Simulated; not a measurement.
**GeSiH₇O₂F: molecular dynamics (part 4 of 5)**

Continued. System: GeSiH₇O₂F. Method: RKS BHLYP/def2-SVP. It belongs to a series of runs on one base structure; here: dynamics from the highest image of the converged band.

Geometry of the input (Å):
```
Ge -0.2345  -0.0620  0.0121
O  0.1069  0.3318  1.8893
H  -0.6204  0.4718  2.5097
F  1.1867  0.1281  -0.9388
H  -1.0607  1.1790  -0.2616
O  -1.3014  -1.3828  -0.3649
H  -0.8859  -2.2455  -0.3257
Si 1.5198  -2.2692  1.1440
H  1.0116  -3.0898  -0.0059
H  2.9782  -2.1103  0.8988
H  1.3843  -3.1988  2.3081
H  0.6400  -0.6042  1.9524
```

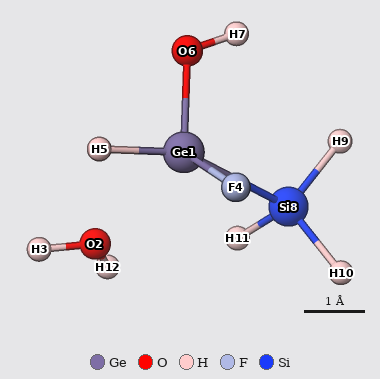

The geometry at step 113 of the log (ball-and-stick view, seen at a tilt; atoms are numbered from 1 in the order of the input).

Trajectory as extended XYZ, continued
```
12
Properties=species:S:1:pos:R:3:forces:R:3 step=77 time_fs=38.5 energy=-71301.74680 temperature=483.4
Ge   -0.1825   -0.1244    0.0095    0.8326  -1.6238   0.5050
O     0.0362    0.4270    2.0558   -0.2655   0.5295   0.3630
H    -0.6002    0.8873    2.6226    0.3391  -0.2756  -0.0460
F     1.1747    0.2387   -1.0231   -0.2246   0.1303  -0.3095
H    -1.0060    1.1861   -0.0777    0.2547  -0.4833   0.0183
O    -1.3793   -1.3748   -0.3927    0.2494  -0.1265  -0.2684
H    -0.9726   -2.2532   -0.3619   -0.3523   0.6212  -0.0443
Si    1.4843   -2.2741    1.0824   -0.6206   0.8639  -0.5578
H     1.0992   -3.5035    0.3195    0.0245   0.1505  -0.0239
H     2.9297   -2.0118    0.8585   -0.0239  -0.0646   0.0348
H     1.3230   -2.6976    2.5137   -0.0128   0.1965  -0.0212
H     0.5002   -0.2929    2.4921   -0.2006   0.0818   0.3500
12
Properties=species:S:1:pos:R:3:forces:R:3 step=81 time_fs=40.5 energy=-71301.81474 temperature=536.5
Ge   -0.1761   -0.1356    0.0103    0.9390  -1.5208   0.5310
O     0.0282    0.4407    2.0804   -0.2080   0.9357  -0.8493
H    -0.5818    0.9287    2.6202   -0.2841   0.1875   0.5382
F     1.1745    0.2474   -1.0333   -0.3284   0.1239  -0.2765
H    -1.0146    1.1744   -0.0425    0.3490  -0.5390  -0.0287
O    -1.3870   -1.3673   -0.3975    0.1757  -0.2157  -0.3472
H    -0.9910   -2.2506   -0.3937   -0.3414   0.6130  -0.0182
Si    1.4804   -2.2679    1.0740   -0.7892   0.9534  -0.7200
H     1.0786   -3.5185    0.3443    0.0956   0.2464   0.0025
H     2.9250   -2.0008    0.8569   -0.0277  -0.0965   0.0309
H     1.2861   -2.6353    2.5064    0.0084   0.1492   0.1255
H     0.4757   -0.2504    2.5285    0.4110  -0.8370   1.0119
12
Properties=species:S:1:pos:R:3:forces:R:3 step=84 time_fs=42.0 energy=-71301.90941 temperature=609.2
Ge   -0.1710   -0.1446    0.0111    1.1137  -1.5963   0.5618
O     0.0218    0.4524    2.0979    0.2474   0.2286  -0.4765
H    -0.5732    0.9630    2.6300   -0.3517   0.2686   0.5617
F     1.1739    0.2541   -1.0414   -0.3982   0.1063  -0.2500
H    -1.0126    1.1524   -0.0167    0.2940  -0.3827  -0.0672
O    -1.3925   -1.3619   -0.4018   -0.2138   0.5431  -0.3861
H    -1.0132   -2.2338   -0.4180    0.0195  -0.2314  -0.0148
Si    1.4767   -2.2624    1.0671   -0.9024   1.0574  -0.7385
H     1.0654   -3.5237    0.3629    0.1215   0.2513  -0.0041
H     2.9208   -1.9949    0.8565   -0.0178  -0.1086   0.0272
H     1.2586   -2.5848    2.5037    0.0277   0.1228   0.1700
H     0.4654   -0.2361    2.5787    0.0601  -0.2591   0.6164
12
Properties=species:S:1:pos:R:3:forces:R:3 step=87 time_fs=43.5 energy=-71301.99012 temperature=671.8
Ge   -0.1655   -0.1540    0.0120    1.3647  -1.7899   0.5782
O     0.0158    0.4643    2.1147    0.4346  -0.3986   0.7341
H    -0.5713    1.0023    2.6512    0.0614  -0.0785   0.1113
F     1.1728    0.2609   -1.0497   -0.4593   0.0808  -0.2223
H    -1.0044    1.1223    0.0077    0.1469  -0.0855  -0.0934
O    -1.3983   -1.3559   -0.4065   -0.4880   1.0748  -0.3940
H    -1.0351   -2.2216   -0.4427    0.2668  -0.8545  -0.0419
Si    1.4723   -2.2561    1.0597   -0.9982   1.2069  -0.6315
H     1.0547   -3.5237    0.3813    0.1178   0.1896  -0.0361
H     2.9163   -1.9914    0.8567   -0.0003  -0.1118   0.0218
H     1.2317   -2.5316    2.5045    0.0558   0.1030   0.1268
H     0.4560   -0.2268    2.6416   -0.5021   0.6638  -0.1529
12
Properties=species:S:1:pos:R:3:forces:R:3 step=90 time_fs=45.0 energy=-71302.06085 temperature=726.6
Ge   -0.1597   -0.1639    0.0132    1.6541  -2.0435   0.5483
O     0.0104    0.4758    2.1325    0.2382  -0.3726   1.5997
H    -0.5682    1.0400    2.6747    0.4204  -0.4139  -0.3491
F     1.1712    0.2678   -1.0583   -0.5116   0.0516  -0.1934
H    -0.9931    1.0905    0.0301   -0.0408   0.2690  -0.0964
O    -1.4047   -1.3484   -0.4117   -0.3325   0.5354  -0.4410
H    -1.0521   -2.2260   -0.4683    0.0745  -0.4053  -0.0303
Si    1.4672   -2.2488    1.0517   -1.0696   1.3948  -0.4149
H     1.0465   -3.5196    0.3990    0.0879   0.0785  -0.0862
H     2.9117   -1.9902    0.8574    0.0168  -0.1074   0.0127
H     1.2060   -2.4762    2.5079    0.0916   0.0797   0.0062
H     0.4365   -0.2043    2.7018   -0.6290   0.9336  -0.5556
12
Properties=species:S:1:pos:R:3:forces:R:3 step=94 time_fs=47.0 energy=-71302.17008 temperature=810.9
Ge   -0.1511   -0.1782    0.0149    1.9321  -2.2448   0.4348
O     0.0035    0.4905    2.1595   -0.1299   0.2559   1.2154
H    -0.5512    1.0774    2.6947    0.2130  -0.1924  -0.4043
F     1.1682    0.2771   -1.0700   -0.5715   0.0078  -0.1515
H    -0.9798    1.0580    0.0569   -0.1996   0.5841  -0.0707
O    -1.4139   -1.3377   -0.4197    0.0353  -0.6639  -0.5693
H    -1.0739   -2.2410   -0.5030   -0.3360   0.6966   0.0603
Si    1.4591   -2.2374    1.0407   -1.1178   1.6386  -0.0781
H     1.0384   -3.5121    0.4194    0.0290  -0.0733  -0.1475
H     2.9062   -1.9922    0.8586    0.0223  -0.0889  -0.0055
H     1.1750   -2.3998    2.5120    0.1382   0.0276  -0.1907
H     0.3920   -0.1468    2.7656   -0.0151   0.0528  -0.0929
12
Properties=species:S:1:pos:R:3:forces:R:3 step=97 time_fs=48.5 energy=-71302.23600 temperature=862.2
Ge   -0.1440   -0.1896    0.0164    1.9344  -2.1315   0.3319
O    -0.0018    0.5018    2.1817   -0.1341   0.4886   0.2742
H    -0.5328    1.1005    2.6999   -0.3161   0.4136  -0.0982
F     1.1652    0.2841   -1.0791   -0.6118  -0.0321  -0.1169
H    -0.9744    1.0473    0.0751   -0.1535   0.5493  -0.0499
O    -1.4208   -1.3305   -0.4266    0.0213  -0.7185  -0.5978
H    -1.0974   -2.2381   -0.5279   -0.3201   0.7102   0.0769
Si    1.4519   -2.2274    1.0323   -1.1182   1.7486   0.1003
H     1.0331   -3.5078    0.4313   -0.0081  -0.1264  -0.1602
H     2.9026   -1.9960    0.8595    0.0064  -0.0654  -0.0220
H     1.1551   -2.3418    2.5108    0.1592  -0.0294  -0.2889
H     0.3568   -0.1002    2.8102    0.5406  -0.8071   0.5505
12
Properties=species:S:1:pos:R:3:forces:R:3 step=100 time_fs=50.0 energy=-71302.32332 temperature=929.6
Ge   -0.1363   -0.2017    0.0180    1.7592  -1.7943   0.2461
O    -0.0072    0.5136    2.2044    0.1867   0.0422   0.2664
H    -0.5207    1.1320    2.7026   -0.5807   0.7544   0.0453
F     1.1615    0.2910   -1.0882   -0.6467  -0.0803  -0.0798
H    -0.9720    1.0481    0.0922    0.0197   0.2997  -0.0418
O    -1.4276   -1.3241   -0.4343   -0.2215   0.0530  -0.5085
H    -1.1273   -2.2213   -0.5512   -0.0385  -0.0709  -0.0078
Si    1.4440   -2.2161    1.0240   -1.0902   1.7580   0.1580
H     1.0277   -3.5062    0.4397   -0.0274  -0.0967  -0.1331
H     2.8991   -2.0011    0.8598   -0.0239  -0.0353  -0.0393
H     1.1386   -2.2843    2.5035    0.1600  -0.0965  -0.2999
H     0.3321   -0.0694    2.8652    0.5033  -0.7335   0.3944
12
Properties=species:S:1:pos:R:3:forces:R:3 step=103 time_fs=51.5 energy=-71302.41476 temperature=1000.2
Ge   -0.1281   -0.2143    0.0196    1.5043  -1.3636   0.1748
O    -0.0124    0.5256    2.2276    0.3374  -0.3757   1.3390
H    -0.5202    1.1785    2.7056   -0.2467   0.3431  -0.2325
F     1.1570    0.2979   -1.0975   -0.6726  -0.1355  -0.0418
H    -0.9692    1.0553    0.1084    0.2291  -0.0298  -0.0427
O    -1.4348   -1.3177   -0.4426   -0.4094   0.8278  -0.3805
H    -1.1581   -2.2060   -0.5747    0.2092  -0.8302  -0.1177
Si    1.4352   -2.2034    1.0158   -1.0347   1.6723   0.1003
H     1.0218   -3.5065    0.4453   -0.0311   0.0035  -0.0771
H     2.8950   -2.0070    0.8593   -0.0590  -0.0005  -0.0581
H     1.1255   -2.2290    2.4899    0.1386  -0.1654  -0.2159
H     0.3176   -0.0532    2.9275    0.0349   0.0539  -0.4477
12
Properties=species:S:1:pos:R:3:forces:R:3 step=106 time_fs=53.0 energy=-71302.48736 temperature=1056.6
Ge   -0.1195   -0.2273    0.0213    1.2699  -0.9783   0.0904
O    -0.0172    0.5371    2.2525    0.1483  -0.2248   2.0834
H    -0.5246    1.2319    2.7035    0.2611  -0.3655  -0.5507
F     1.1518    0.3046   -1.1068   -0.6855  -0.1949  -0.0059
H    -0.9616    1.0619    0.1237    0.3861  -0.3029  -0.0399
O    -1.4425   -1.3103   -0.4515   -0.2697   0.5726  -0.3884
H    -1.1850   -2.2068   -0.6006    0.1334  -0.5452  -0.0824
Si    1.4256   -2.1894    1.0077   -0.9538   1.5254  -0.0268
H     1.0152   -3.5067    0.4492   -0.0306   0.1320  -0.0155
H     2.8898   -2.0129    0.8576   -0.0875   0.0379  -0.0789
H     1.1153   -2.1772    2.4718    0.0990  -0.2253  -0.0585
H     0.3041   -0.0363    2.9808   -0.2709   0.5690  -0.9268
12
Properties=species:S:1:pos:R:3:forces:R:3 step=110 time_fs=55.0 energy=-71302.60254 temperature=1145.5
Ge   -0.1073   -0.2451    0.0236    1.0558  -0.6648  -0.0796
O    -0.0233    0.5521    2.2899   -0.1486   0.3192   1.2384
H    -0.5218    1.2904    2.6831    0.3990  -0.6279  -0.4326
F     1.1436    0.3131   -1.1192   -0.6793  -0.2784   0.0325
H    -0.9384    1.0602    0.1429    0.4387  -0.4535  -0.0122
O    -1.4532   -1.2995   -0.4642    0.1122  -0.5645  -0.5503
H    -1.2176   -2.2212   -0.6369   -0.1488   0.6437   0.1298
Si    1.4116   -2.1689    0.9968   -0.8220   1.3042  -0.1874
H     1.0053   -3.5022    0.4541   -0.0440   0.2639   0.0380
H     2.8798   -2.0194    0.8525   -0.1009   0.0941  -0.1087
H     1.1049   -2.1158    2.4464    0.0372  -0.2775   0.1799
H     0.2781    0.0034    3.0239   -0.0993   0.2413  -0.2478
12
Properties=species:S:1:pos:R:3:forces:R:3 step=113 time_fs=56.5 energy=-71302.68068 temperature=1206.0
Ge   -0.0979   -0.2587    0.0253    0.9592  -0.6040  -0.2515
O    -0.0281    0.5637    2.3200   -0.1117   0.3892  -0.2797
H    -0.5103    1.3197    2.6568    0.0316  -0.0967  -0.0040
F     1.1365    0.3192   -1.1284   -0.6584  -0.3445   0.0505
H    -0.9102    1.0481    0.1569    0.3515  -0.3782   0.0347
O    -1.4611   -1.2921   -0.4746    0.2276  -0.6933  -0.5463
H    -1.2448   -2.2193   -0.6615   -0.1577   0.8192   0.1751
Si    1.4004   -2.1524    0.9885   -0.7209   1.1603  -0.2070
H     0.9967   -3.4926    0.4586   -0.0727   0.2894   0.0414
H     2.8698   -2.0220    0.8461   -0.0897   0.1385  -0.1299
H     1.0982   -2.0766    2.4313    0.0049  -0.2959   0.2957
H     0.2558    0.0399    3.0487    0.2363  -0.3839   0.8208
12
Properties=species:S:1:pos:R:3:forces:R:3 step=116 time_fs=58.0 energy=-71302.75391 temperature=1262.7
Ge   -0.0881   -0.2725    0.0269    0.8957  -0.6693  -0.4457
O    -0.0330    0.5758    2.3498    0.2622  -0.2279  -0.9331
H    -0.4981    1.3471    2.6303   -0.3384   0.5088   0.3651
F     1.1287    0.3249   -1.1376   -0.6263  -0.4127   0.0584
H    -0.8746    1.0281    0.1717    0.1743  -0.1569   0.1056
O    -1.4688   -1.2855   -0.4856    0.1913   0.0515  -0.3515
H    -1.2752   -2.2013   -0.6826    0.0140   0.1272   0.0381
Si    1.3886   -2.1350    0.9800   -0.6237   1.0524  -0.0875
H     0.9866   -3.4768    0.4639   -0.1163   0.2402   0.0126
H     2.8579   -2.0216    0.8368   -0.0647   0.1805  -0.1470
H     1.0916   -2.0438    2.4224   -0.0015  -0.3038   0.3026
H     0.2380    0.0691    3.0899    0.2335  -0.3900   1.0825
12
Properties=species:S:1:pos:R:3:forces:R:3 step=119 time_fs=59.5 energy=-71302.82457 temperature=1317.2
Ge   -0.0781   -0.2865    0.0284    0.8348  -0.7904  -0.6494
O    -0.0375    0.5876    2.3785    0.5293  -0.7926  -0.1366
H    -0.4924    1.3841    2.6112   -0.2212   0.3352   0.4105
F     1.1202    0.3301   -1.1468   -0.5862  -0.4799   0.0578
H    -0.8353    1.0048    0.1888   -0.0475   0.1460   0.1922
O    -1.4762   -1.2788   -0.4972    0.1599   0.9805  -0.0924
H    -1.3053   -2.1810   -0.7031    0.1901  -0.7447  -0.1590
Si    1.3764   -2.1167    0.9715   -0.5221   0.9689   0.1636
H     0.9740   -3.4559    0.4694   -0.1664   0.1326  -0.0401
H     2.8446   -2.0173    0.8244   -0.0355   0.2146  -0.1584
H     1.0851   -2.0175    2.4198    0.0172  -0.3054   0.1996
H     0.2245    0.0913    3.1523   -0.1523   0.3350   0.2122
12
Properties=species:S:1:pos:R:3:forces:R:3 step=123 time_fs=61.5 energy=-71302.88317 temperature=1362.8
Ge   -0.0644   -0.3055    0.0301    0.6465  -0.8069  -0.9282
O    -0.0425    0.6018    2.4168    0.2675  -0.3842   0.9560
H    -0.4898    1.4403    2.5985    0.3387  -0.6787   0.2338
F     1.1078    0.3361   -1.1589   -0.5299  -0.5618   0.0513
H    -0.7851    0.9795    0.2184   -0.2748   0.4500   0.2925
O    -1.4856   -1.2680   -0.5128    0.3833   0.7157  -0.0800
H    -1.3395   -2.1766   -0.7353    0.1404  -0.4013  -0.0884
Si    1.3594   -2.0912    0.9603   -0.3515   0.8172   0.5989
H     0.9515   -3.4242    0.4752   -0.2185  -0.0289  -0.1201
H     2.8258   -2.0044    0.8025   -0.0094   0.2407  -0.1647
H     1.0770   -1.9926    2.4223    0.0601  -0.2928  -0.0241
H     0.2006    0.1338    3.2397   -0.4524   0.9312  -0.7272
12
Properties=species:S:1:pos:R:3:forces:R:3 step=126 time_fs=63.0 energy=-71302.94044 temperature=1407.0
Ge   -0.0538   -0.3200    0.0310    0.3252  -0.5267  -1.1277
O    -0.0458    0.6118    2.4467    0.0265   0.0906   0.7476
H    -0.4811    1.4685    2.5954    0.4285  -0.8813   0.1601
F     1.0978    0.3399   -1.1679   -0.4943  -0.6160   0.0489
H    -0.7538    0.9710    0.2476   -0.2987   0.4264   0.3130
O    -1.4921   -1.2587   -0.5247    0.6174  -0.1618  -0.2516
H    -1.3614   -2.1841   -0.7617    0.0260   0.5356   0.1460
Si    1.3464   -2.0714    0.9525   -0.1829   0.5925   0.8957
H     0.9292   -3.4007    0.4768   -0.2249  -0.0952  -0.1629
H     2.8113   -1.9887    0.7820   -0.0097   0.2433  -0.1633
H     1.0724   -1.9813    2.4241    0.0867  -0.2657  -0.1701
H     0.1723    0.1872    3.2899   -0.2997   0.6582  -0.4358
12
Properties=species:S:1:pos:R:3:forces:R:3 step=129 time_fs=64.5 energy=-71302.99765 temperature=1451.0
Ge   -0.0432   -0.3347    0.0316   -0.1675   0.0321  -1.3019
O    -0.0491    0.6218    2.4777    0.0410   0.0704  -0.0855
H    -0.4638    1.4792    2.5958    0.1046  -0.2550   0.1095
F     1.0873    0.3431   -1.1768   -0.4686  -0.6640   0.0521
H    -0.7286    0.9712    0.2835   -0.1950   0.1696   0.2644
O    -1.4978   -1.2495   -0.5368    0.7569  -0.4380  -0.2805
H    -1.3826   -2.1811   -0.7853    0.0133   0.8699   0.2396
Si    1.3332   -2.0511    0.9454    0.0222   0.2300   1.0989
H     0.9022   -3.3791    0.4748   -0.1911  -0.0789  -0.1771
H     2.7967   -1.9678    0.7580   -0.0273   0.2318  -0.1566
H     1.0697   -1.9757    2.4224    0.0982  -0.2223  -0.2393
H     0.1377    0.2541    3.3319    0.0135   0.0546   0.4766
12
Properties=species:S:1:pos:R:3:forces:R:3 step=132 time_fs=66.0 energy=-71303.02185 temperature=1469.9
Ge   -0.0326   -0.3494    0.0318   -0.7594   0.7466  -1.4481
O    -0.0522    0.6319    2.5085    0.3194  -0.5222  -0.3366
H    -0.4445    1.4849    2.5984   -0.3313   0.6726  -0.0057
F     1.0762    0.3454   -1.1857   -0.4507  -0.7045   0.0592
H    -0.7076    0.9749    0.3250   -0.0371  -0.1897   0.1606
O    -1.5025   -1.2409   -0.5494    0.8064   0.1785  -0.0668
H    -1.4033   -2.1609   -0.8041    0.0975   0.3040   0.0899
Si    1.3201   -2.0306    0.9390    0.2608  -0.2545   1.1880
H     0.8711   -3.3591    0.4691   -0.1199   0.0079  -0.1642
H     2.7814   -1.9419    0.7306   -0.0537   0.2068  -0.1440
H     1.0690   -1.9749    2.4156    0.0924  -0.1673  -0.2084
H     0.1033    0.3228    3.3832    0.1756  -0.2782   0.8760
12
Properties=species:S:1:pos:R:3:forces:R:3 step=135 time_fs=67.5 energy=-71303.01770 temperature=1466.5
Ge   -0.0223   -0.3638    0.0316   -1.3531   1.4590  -1.5802
O    -0.0549    0.6413    2.5391    0.4167  -0.7189   0.7018
H    -0.4316    1.5036    2.6007   -0.3523   0.7490  -0.1952
F     1.0645    0.3470   -1.1945   -0.4339  -0.7347   0.0661
H    -0.6875    0.9747    0.3699    0.0945  -0.4923   0.0385
O    -1.5060   -1.2319   -0.5620    0.8320   1.1366   0.2548
H    -1.4219   -2.1348   -0.8211    0.1930  -0.6190  -0.1744
Si    1.3071   -2.0103    0.9336    0.5293  -0.8029   1.1819
H     0.8374   -3.3389    0.4599   -0.0267   0.1188  -0.1364
H     2.7650   -1.9116    0.7001   -0.0762   0.1695  -0.1248
H     1.0703   -1.9777    2.4046    0.0739  -0.1093  -0.0850
H     0.0721    0.3862    3.4513    0.1028  -0.1559   0.0528
12
Properties=species:S:1:pos:R:3:forces:R:3 step=139 time_fs=69.5 energy=-71302.95986 temperature=1422.0
Ge   -0.0091   -0.3824    0.0306   -2.0331   2.2259  -1.7767
O    -0.0578    0.6526    2.5816   -0.0300   0.3895   2.0594
H    -0.4238    1.5480    2.5969    0.1752  -0.4877  -0.3456
F     1.0483    0.3477   -1.2062   -0.4011  -0.7539   0.0674
H    -0.6573    0.9576    0.4307    0.1531  -0.6418  -0.0865
O    -1.5090   -1.2177   -0.5782    0.9386   1.0686   0.2974
H    -1.4404   -2.1198   -0.8495    0.1877  -0.5392  -0.1625
Si    1.2905   -1.9843    0.9279    0.9263  -1.5175   1.1198
H     0.7920   -3.3078    0.4432    0.0963   0.2133  -0.1013
H     2.7405   -1.8658    0.6554   -0.0814   0.1044  -0.0882
H     1.0744   -1.9849    2.3877    0.0454  -0.0413   0.1491
H     0.0338    0.4661    3.5395    0.0230  -0.0202  -1.1325
12
Properties=species:S:1:pos:R:3:forces:R:3 step=142 time_fs=71.0 energy=-71302.90781 temperature=1381.7
Ge    0.0000   -0.3955    0.0292   -2.4336   2.6099  -1.9645
O    -0.0600    0.6615    2.6165   -0.2838   1.0503   1.8533
H    -0.4151    1.5728    2.5858    0.3735  -1.0128  -0.3222
F     1.0355    0.3473   -1.2148   -0.3653  -0.7514   0.0593
H    -0.6311    0.9291    0.4744    0.0962  -0.5255  -0.1169
O    -1.5098   -1.2053   -0.5900    1.0242   0.1175   0.0383
H    -1.4495   -2.1218   -0.8748    0.1294   0.3925   0.1183
Si    1.2789   -1.9661    0.9245    1.2435  -1.9840   1.1293
H     0.7601   -3.2793    0.4280    0.1656   0.2012  -0.0883
H     2.7202   -1.8286    0.6196   -0.0614   0.0486  -0.0530
H     1.0786   -1.9914    2.3782    0.0358  -0.0030   0.2848
H     0.0059    0.5250    3.5809    0.0758  -0.1435  -0.9384
12
Properties=species:S:1:pos:R:3:forces:R:3 step=145 time_fs=72.5 energy=-71302.86043 temperature=1344.9
Ge    0.0085   -0.4079    0.0272   -2.7520   2.8335  -2.1920
O    -0.0625    0.6718    2.6538   -0.2079   0.8625   0.7397
H    -0.3989    1.5772    2.5677    0.2220  -0.6458  -0.2935
F     1.0224    0.3460   -1.2234   -0.3232  -0.7341   0.0440
H    -0.6029    0.8897    0.5158   -0.0333  -0.2350  -0.0782
O    -1.5092   -1.1928   -0.6016    1.0526  -0.3973  -0.1049
H    -1.4558   -2.1163   -0.8978    0.1035   0.8682   0.2690
Si    1.2682   -1.9495    0.9221    1.5678  -2.3760   1.2536
H     0.7317   -3.2467    0.4108    0.2065   0.1122  -0.0886
H     2.6985   -1.7904    0.5827   -0.0251  -0.0091  -0.0120
H     1.0837   -1.9981    2.3747    0.0432   0.0263   0.3132
H    -0.0204    0.5808    3.6037    0.1460  -0.3055   0.1497
```

Time and hardware: the BHLYP/def2-SVP dynamics run behind this (12 atoms in its input) took 3 min of wall time on 4 threads of AMD EPYC 9R45 (Zen 5), with a peak memory of 0.35 GiB. Command: `dft run input.yaml --threads 4 --pin off --max-ram 5120MiB --backend cpu --events-out ev --progress --plain --runs-dir out`. The host was shared with other jobs. The program was a development build.
